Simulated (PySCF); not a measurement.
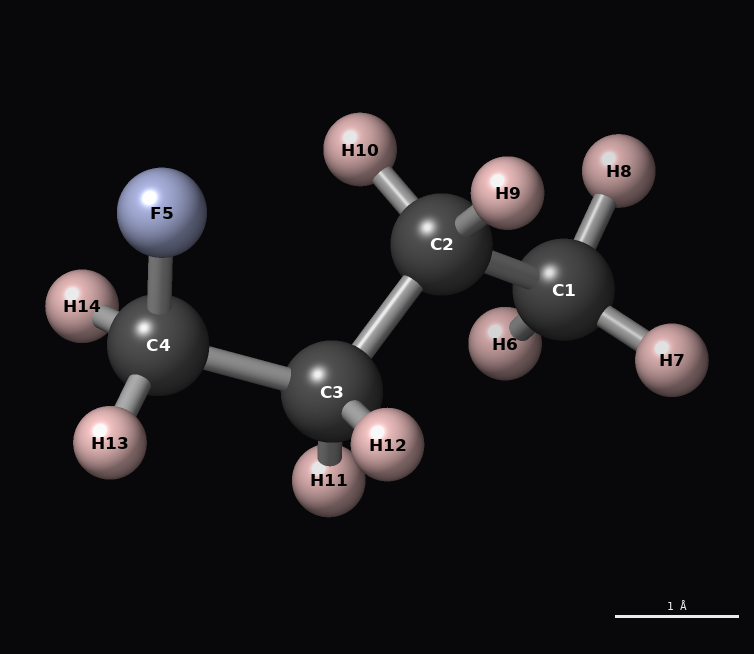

Numbered structure. Geometry: a frame of a GFN2-xTB molecular-dynamics simulation, not a minimum.

Which atoms are bonded, and how long are the bonds?

```json
{"bond": "C1–C2", "length (Å)": "1.492", "order": "single"}
{"bond": "C1–H6", "length (Å)": "1.100", "order": "single"}
{"bond": "C1–H7", "length (Å)": "1.087", "order": "single"}
{"bond": "C1–H8", "length (Å)": "1.146", "order": "single"}
{"bond": "C2–C3", "length (Å)": "1.548", "order": "single"}
{"bond": "C2–H9", "length (Å)": "1.108", "order": "single"}
{"bond": "C2–H10", "length (Å)": "1.065", "order": "single"}
{"bond": "C3–C4", "length (Å)": "1.543", "order": "single"}
{"bond": "C3–H11", "length (Å)": "1.082", "order": "single"}
{"bond": "C3–H12", "length (Å)": "1.081", "order": "single"}
{"bond": "C4–F5", "length (Å)": "1.401", "order": "single"}
{"bond": "C4–H13", "length (Å)": "1.060", "order": "single"}
{"bond": "C4–H14", "length (Å)": "1.077", "order": "single"}
```

The PBE0/pcSseg-1 NMR shielding run behind this (14 atoms in its input) needed 34 s (wall time) on one thread (processor not recorded).
